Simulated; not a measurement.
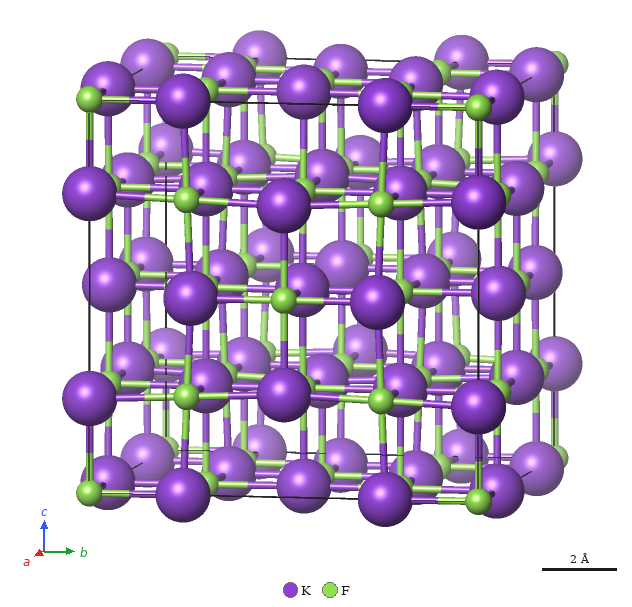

Ball-and-stick model, viewed slightly off an axis. Lines trace the edges of the conventional unit cell.

Edges and angles: a = 10.746 Å, b = 10.746 Å, c = 10.746 Å, α = 90.00°, β = 90.00°, γ = 90.00°.

The composition is K8F7.

> To which lattice type does it belong?

Face-centred cubic.

> Which atoms are bonded to F?

Each F has six K in an octahedral arrangement at about 2.6 to 2.7 Å.

> Does the bonding give isolated units, chains, sheets or a framework?

The bonds build a three-dimensional framework.

The picture shows a known structure type with a point defect put in; the geometry isn't optimised. It was run through an electronic-structure code as a DFT input.

Run time: the run behind this (15 atoms in its input) needed 82 s of wall time on 2 threads (processor not recorded). The program was a development build.
